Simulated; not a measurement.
**C2H4Al (charge +1): molecular dynamics**

Aim: follow the molecule's vibrations and see whether its bonds hold. The start is relaxed first. Runs: 40 steps of 2 fs at constant energy, with velocities drawn for 300 K; 150 steps of 0.25 fs at constant energy, with velocities drawn for 300 K. SMILES of the start: C=[C+][AlH2].

Program: an electronic-structure code. Level of theory: RKS revPBE-D4/6-31G*. These are calculated values, not measurements.

### Step 1. The system as given

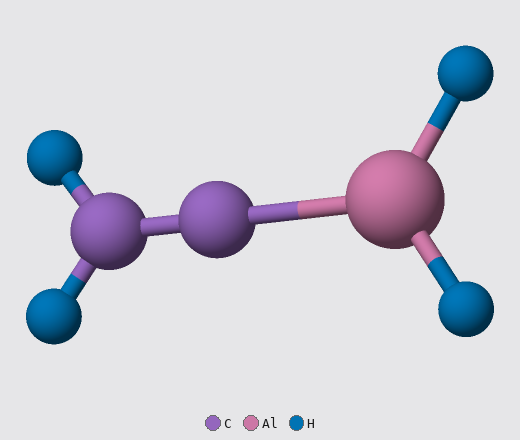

Start, viewed from a chosen angle; carbon purple, aluminium pink, hydrogen blue.

Coordinates:

```xyz
7

C    -1.1239    0.2694   -1.2051
C    -0.2764    0.0619   -0.2919
Al    1.1298   -0.2715    1.2143
H    -2.1772    0.5314   -1.0615
H    -0.9316    0.2160   -2.2820
H     0.7680   -0.1765    2.7251
H     2.6113   -0.6307    0.9012
```

### Step 2. Preparing the start

input.yaml reads:

```yaml
crystal:
  periodic: [false, false, false]
  atoms:
    - { symbol: C, position_ang: [-1.1239, 0.26936, -1.20513] }
    - { symbol: C, position_ang: [-0.27637, 0.06191, -0.2919] }
    - { symbol: Al, position_ang: [1.12976, -0.27148, 1.21425] }
    - { symbol: H, position_ang: [-2.17715, 0.5314, -1.06155] }
    - { symbol: H, position_ang: [-0.93163, 0.21602, -2.28204] }
    - { symbol: H, position_ang: [0.76797, -0.17649, 2.72513] }
    - { symbol: H, position_ang: [2.61133, -0.63072, 0.90124] }
total_charge: 1
basis:
  gaussian: { orbitals: "6-31G*" }
hamiltonian:
  xc: revpbe
  dispersion: d4
relax:
  f_tol: 0.02
  max_steps: 40
scf:
  lower_state_search: "off"
```

Started as:

```sh
> dft run input.yaml --threads 1 --pin off --max-ram 2048MiB --backend cpu --events-out ev --progress --plain --runs-dir out
```

Standard output (excerpt; [...] marks lines left out):

```text
Warning: RAYON_NUM_THREADS=1 ignored (pool sized by the plan → 1); use --threads N
[...]
Functional definition: revPBE
[...]
710 factors; their error is unknown
[...]
mean field -8722.77927676 eV, -320.5562259088 hartree, gradient 4.1e-6 eV, S^2 0.000000; 0 other end points of the search recorded, 0 dependent functions left out
[...]
reference -8722.77932697 eV, -320.5562277541 hartree; 14, 14 occupied and 43, 43 virtual orbitals, 710 factors
relax step   1: F+E_penalty+E_count = -8723.00869347 eV  Δ(F+E_penalty+E_count) = +0.000e0 eV  max|allowed force component| = 1.919e0 eV/Å  Δτ_max = 0.0000 Å  (17 SCF iters, accepted)
[...]
relax step   5: F+E_penalty+E_count = -8723.34140098 eV  Δ(F+E_penalty+E_count) = -1.049e-3 eV  max|allowed force component| = 5.625e-2 eV/Å  Δτ_max = 0.0144 Å  (22 SCF iters, accepted)
[...]
relax step   6: F+E_penalty+E_count = -8723.34167017 eV  Δ(F+E_penalty+E_count) = -2.692e-4 eV  max|allowed force component| = 3.722e-3 eV/Å  Δτ_max = 0.0067 Å  (22 SCF iters, accepted)
Total energy: -8723.34172168 eV, -320.5768953782 hartree
Atom 0 at    -1.057616     0.253758    -1.135987 Å, force     0.001000    -0.000211     0.002801 eV/Å
Atom 1 at    -0.189391     0.045474    -0.201462 Å, force     0.002210    -0.000575    -0.002173 eV/Å
Atom 2 at     1.162821    -0.278992     1.249606 Å, force    -0.001969     0.000489     0.001873 eV/Å
Atom 3 at    -2.111245     0.507360    -0.909597 Å, force     0.001312     0.002090    -0.001141 eV/Å
Atom 4 at    -0.789466     0.188597    -2.208197 Å, force    -0.001660    -0.002010     0.001558 eV/Å
Atom 5 at     0.437355    -0.093152     2.646820 Å, force     0.001579    -0.001905    -0.003722 eV/Å
Atom 6 at     2.547553    -0.623043     0.558818 Å, force    -0.002473     0.002122     0.000804 eV/Å
Dipole moment:    -0.246178     0.059062    -0.264881 e Å
Checks for a lower state left out: stability, starts, cluster_reference, orbital_swaps, neighbouring_geometries, increment
```

Run time: 5.4 s. Hardware: 1 thread of Arm Neoverse V2, shared host; peak memory 0.095 GiB.

The steps of the relaxation:

```tsv
step	energy from step 1 (eV)	largest force component (eV/Å)
1	0.0000	1.9192
2	-0.2620	0.4978
3	-0.3150	0.3788
4	-0.3317	0.1311
5	-0.3327	0.0562
6	-0.3330	0.0037
```

Step 1 is the start.

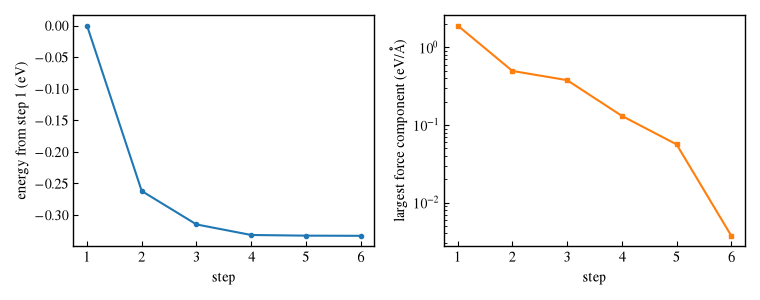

Energy and largest force along the relaxation.

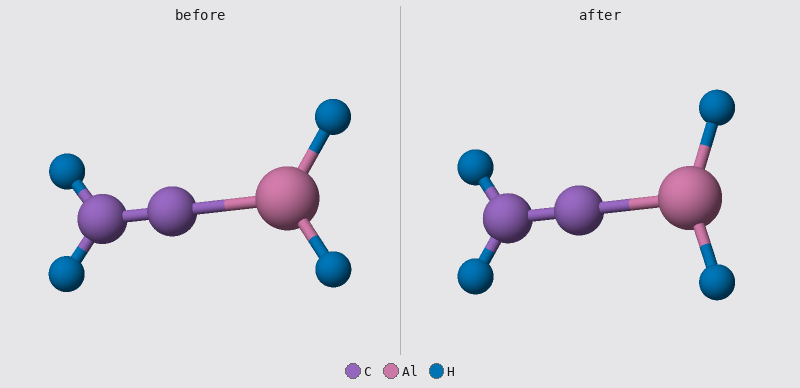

Before and after, at one scale.

After: Bond lengths: C1–C2 1.292 Å, C2–Al3 2.010 Å, C1–H4 1.107 Å, C1–H5 1.107 Å, Al3–H6 1.585 Å, Al3–H7 1.585 Å. Angles: C1–C2–Al3 179.9°, C2–C1–H4 121.9°, C2–C1–H5 121.9°, H4–C1–H5 116.2°, C2–Al3–H6 108.0°, C2–Al3–H7 107.9°, H6–Al3–H7 144.0°.

### Step 3. Run 1

40 steps of 2 fs at constant energy, with velocities drawn for 300 K, from the relaxed start.

input.yaml reads:

```yaml
crystal:
  periodic: [false, false, false]
  atoms:
    - { symbol: C, position_ang: [-1.057616, 0.253758, -1.135987] }
    - { symbol: C, position_ang: [-0.189391, 0.045474, -0.201462] }
    - { symbol: Al, position_ang: [1.162821, -0.278992, 1.249606] }
    - { symbol: H, position_ang: [-2.111245, 0.50736, -0.909597] }
    - { symbol: H, position_ang: [-0.789466, 0.188597, -2.208197] }
    - { symbol: H, position_ang: [0.437355, -0.093152, 2.64682] }
    - { symbol: H, position_ang: [2.547553, -0.623043, 0.558818] }
total_charge: 1
basis:
  gaussian: { orbitals: "6-31G*" }
hamiltonian:
  xc: revpbe
  dispersion: d4
md:
  timestep: 2.0
  n_steps: 40
  ensemble: nve
  temperature: 300.0
  initial_velocities: maxwell_boltzmann
  seed: 935380
scf:
  lower_state_search: "off"
```

Started as:

```sh
> dft run input.yaml --threads 1 --pin off --max-ram 2048MiB --backend cpu --events-out ev --progress --plain --runs-dir out
```

Standard output (excerpt; [...] marks lines left out):

```text
Warning: RAYON_NUM_THREADS=1 ignored (pool sized by the plan → 1); use --threads N
[...]
[... 1 set-up line as earlier in the session ...]
[...]
710 factors; their error is unknown
[...]
mean field -8723.10573727 eV, -320.5682231112 hartree, gradient 5.5e-6 eV, S^2 0.000000; 0 other end points of the search recorded, 0 dependent functions left out
[...]
reference -8723.10578878 eV, -320.5682250040 hartree; 14, 14 occupied and 43, 43 virtual orbitals, 710 factors
md step     0: t =     0.00 fs  T =   300.0 K  F+E_penalty+E_count = -8723.34167017 eV  E_kin = 0.193890 eV  conserved = -8723.14778017 eV  (17 SCF iters)
[...]
md step    10: t =    20.00 fs  T =   117.5 K  F+E_penalty+E_count = -8723.22155481 eV  E_kin = 0.075941 eV  conserved = -8723.14561377 eV  (21 SCF iters, 5 dispersion substeps)
[...]
md step    40: t =    80.00 fs  T =   174.1 K  F+E_penalty+E_count = -8723.25268691 eV  E_kin = 0.112501 eV  conserved = -8723.14018570 eV  (21 SCF iters, 5 dispersion substeps)
Total energy: -8723.25273760 eV, -320.5736252737 hartree
Atom 0 at    -0.989824     0.235953    -1.173001 Å, force    -1.620074     0.113417     0.405669 eV/Å
Atom 1 at    -0.277308     0.096976    -0.112533 Å, force     0.532914    -0.137871     0.093087 eV/Å
Atom 2 at     1.159268    -0.285051     1.240494 Å, force     0.042563    -0.077304     0.068197 eV/Å
Atom 3 at    -2.117534     0.337974    -1.134833 Å, force     0.698124     0.055554     0.148602 eV/Å
Atom 4 at    -0.610870     0.255939    -2.184705 Å, force     0.490379    -0.088033    -0.768937 eV/Å
Atom 5 at     0.827060    -0.022425     2.759328 Å, force    -0.028604    -0.020908     0.007689 eV/Å
Atom 6 at     2.320440    -0.831053     0.273355 Å, force    -0.115302     0.155144     0.045694 eV/Å
Dipole moment:    -0.244296     0.050343    -0.286835 e Å
Checks for a lower state left out: stability, starts, cluster_reference, orbital_swaps, neighbouring_geometries, increment
```

It took 32 s on 1 thread of Arm Neoverse V2, shared host; peak memory 0.083 GiB.

### Step 4. Frames and traces

The trajectory, every 3 steps (energies from step 0):

```tsv
time (fs)	T (K)	potential energy change (meV/atom)	total energy change (meV/atom)
0.0	300	0.0	0.00
6.0	223	7.6	0.49
12.0	150	15.0	1.20
18.0	115	18.4	1.32
24.0	84	20.9	0.96
30.0	95	19.3	0.40
36.0	122	16.8	0.36
42.0	195	10.4	0.61
48.0	185	11.7	1.11
54.0	162	13.9	1.15
60.0	102	19.2	0.90
66.0	85	20.3	0.45
72.0	104	18.5	0.43
78.0	148	14.8	0.83
80.0	174	12.7	1.08
```

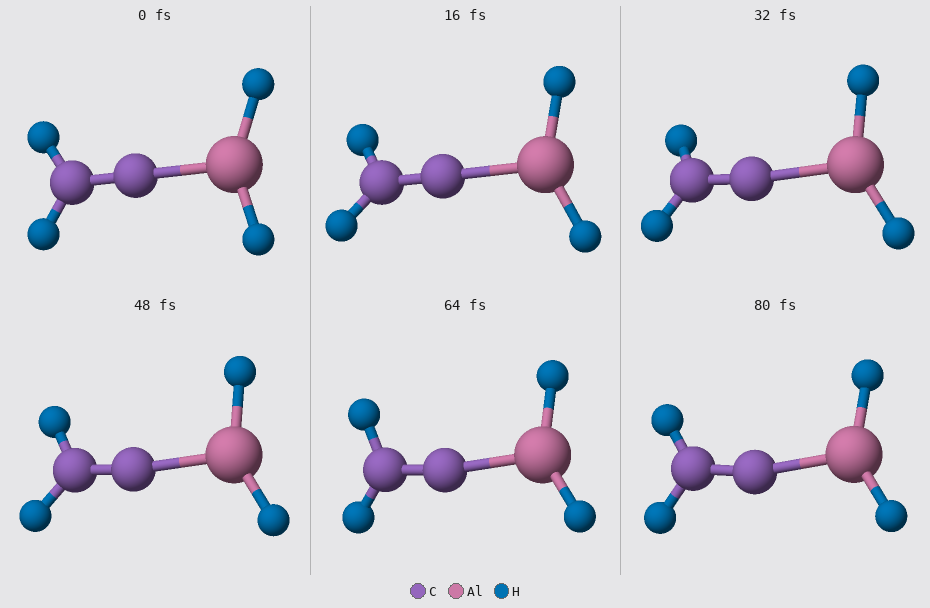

The system at six times, viewed from a chosen angle. Sticks join atoms within a bonding distance in each frame.

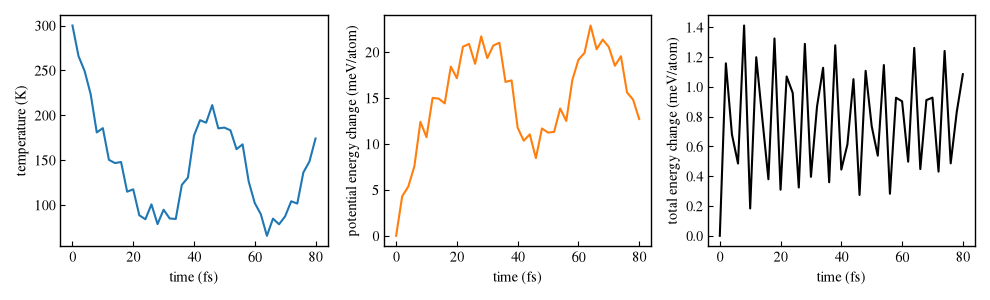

Traces against time; each panel has its own scale.

### Step 5. Snapshots as a file

Extended XYZ, with forces in eV/Å:

```xyz
7
time_fs=10.0 T=186 dE=0.0752
C    -1.079    0.222   -1.156    0.647    0.359    0.394
C    -0.200    0.099   -0.209   -0.183   -0.104    0.280
Al    1.171   -0.281    1.265   -0.050   -0.172   -0.303
H    -2.053    0.718   -0.988   -0.115   -0.241   -0.130
H    -0.741   -0.016   -2.179   -0.214   -0.024   -0.241
H     0.528   -0.352    2.715    0.005    0.145   -0.086
H     2.513   -0.586    0.455   -0.090    0.036    0.086
7
time_fs=20.0 T=118 dE=0.1201
C    -1.063    0.215   -1.170   -0.119    0.220    0.142
C    -0.218    0.143   -0.193   -0.037   -0.101    0.171
Al    1.176   -0.287    1.271   -0.330   -0.065   -0.279
H    -2.050    0.720   -1.139    0.031   -0.070    0.324
H    -0.871   -0.204   -2.166    0.341   -0.114   -0.302
H     0.614   -0.482    2.732   -0.043    0.173    0.026
H     2.461   -0.534    0.393    0.158   -0.044   -0.081
7
time_fs=30.0 T=95 dE=0.1354
C    -1.041    0.211   -1.190   -0.170    0.053    1.193
C    -0.240    0.178   -0.165    0.081   -0.170   -0.249
Al    1.172   -0.296    1.265   -0.105    0.089   -0.325
H    -2.060    0.650   -1.078    0.195   -0.071   -0.114
H    -0.820   -0.326   -2.113    0.182    0.034   -0.585
H     0.668   -0.453    2.752   -0.013    0.113   -0.013
H     2.454   -0.506    0.321   -0.169   -0.047    0.093
7
time_fs=40.0 T=177 dE=0.0824
C    -1.020    0.190   -1.173   -0.719    0.379    0.474
C    -0.245    0.198   -0.143    0.588   -0.339    0.360
Al    1.161   -0.302    1.250   -0.296    0.267    0.006
H    -2.065    0.576   -1.079    0.242   -0.178   -0.151
H    -0.690   -0.199   -2.135    0.112   -0.038   -0.574
H     0.708   -0.318    2.762    0.003    0.022   -0.028
H     2.385   -0.536    0.272    0.070   -0.113   -0.087
7
time_fs=50.0 T=186 dE=0.0786
C    -1.010    0.176   -1.150   -0.278    0.667    0.760
C    -0.219    0.192   -0.112   -0.725   -0.278   -0.738
Al    1.144   -0.299    1.233    0.252    0.102    0.138
H    -2.100    0.431   -1.175    0.423   -0.190    0.295
H    -0.590    0.079   -2.151    0.363   -0.237   -0.536
H     0.749   -0.161    2.755    0.002   -0.049    0.003
H     2.318   -0.652    0.201   -0.038   -0.015    0.078
7
time_fs=60.0 T=102 dE=0.1341
C    -0.989    0.197   -1.135   -1.239    0.127    0.032
C    -0.225    0.163   -0.111    0.133   -0.113    0.696
Al    1.134   -0.292    1.222    0.481   -0.045    0.300
H    -2.107    0.214   -1.101    0.472    0.140   -0.174
H    -0.459    0.236   -2.080    0.114   -0.111   -0.961
H     0.790   -0.047    2.742   -0.016   -0.079    0.009
H     2.246   -0.792    0.184    0.055    0.080    0.098
7
time_fs=70.0 T=87 dE=0.1439
C    -0.984    0.227   -1.151   -0.748   -0.434    0.960
C    -0.240    0.127   -0.092   -0.592    0.133   -0.871
Al    1.140   -0.287    1.222    0.376   -0.092    0.629
H    -2.104    0.134   -1.133    0.511    0.366    0.056
H    -0.531    0.270   -2.136    0.316    0.002   -0.729
H     0.817   -0.005    2.740   -0.016   -0.066    0.022
H     2.240   -0.865    0.234    0.152    0.091   -0.069
7
time_fs=80.0 T=174 dE=0.0890
C    -0.990    0.236   -1.173   -1.620    0.113    0.406
C    -0.277    0.097   -0.113    0.533   -0.138    0.093
Al    1.159   -0.285    1.240    0.043   -0.077    0.068
H    -2.118    0.338   -1.135    0.698    0.056    0.149
H    -0.611    0.256   -2.185    0.490   -0.088   -0.769
H     0.827   -0.022    2.759   -0.029   -0.021    0.008
H     2.320   -0.831    0.273   -0.115    0.155    0.046
```

On run 1: The temperature starts at 300 K and averages 141 K in the second half, where it ranges from 66 to 211 K; a mean near half the start is what vibrations about a minimum give, since they share energy equally between motion and strain. The total energy strays from its start by at most 1.41 meV/atom, 11 % of the mean kinetic energy, which is poor: the step of 2 fs is too long for the fastest motion. The bonding pattern survives the run.

(Continued in part 2 of 2.)
